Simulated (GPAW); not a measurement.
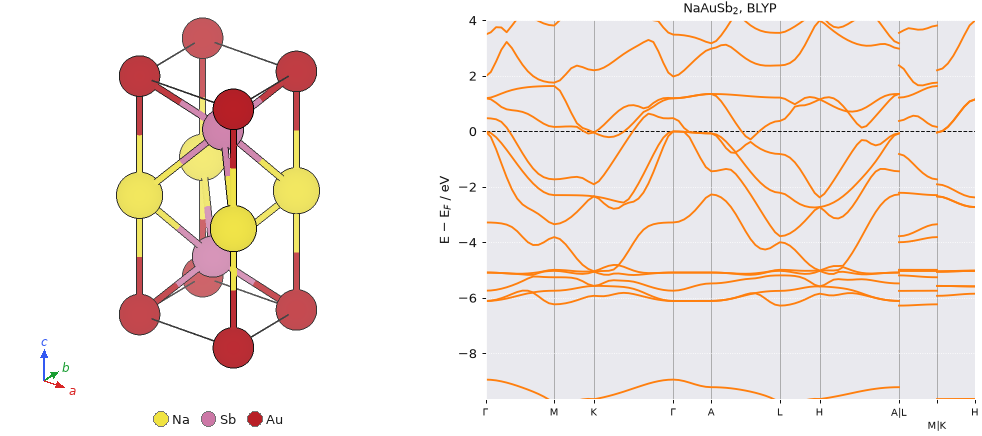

Band structure, beside the structure. Energies are counted from the Fermi level.

System: NaAuSb2, space group P-3m1 (No. 164), 4 atoms in the cell; a = 4.357 Å, c = 6.818 Å (hexagonal axes).

Method: BLYP, PAW data sets generated in the run's folder for this functional, no spin polarisation, no spin-orbit coupling, 5×5×3 k mesh, 800 eV cutoff, Fermi-Dirac smearing of 0.05 eV (GPAW 26.7.0).

**Metal, semiconductor or insulator?**

A metal: bands cross the Fermi level along this path.

**By band count a gap could open at this filling. What closes it?**

The last band that the electron count would fill rises to 0.64 eV above the Fermi level between K and Γ, leaving holes there, and the next band dips to 0.29 eV below it between A and L, holding electrons: an overlap of 0.93 eV.

Spin-orbit coupling is left out, which matters for Au and Sb. The k mesh is thin for a metal, so its Fermi level is uncertain. The cell is at 3 GPa in this functional. The cell was built by a generator and needn't be a form met in nature. Bands are joined in order of energy, so crossings between the computed points show as kinks or gaps.

Cost: the BLYP band structure behind this (4 atoms in its input) took 10 min (wall time) on one thread of Arm Neoverse V1. The host was shared with other jobs.
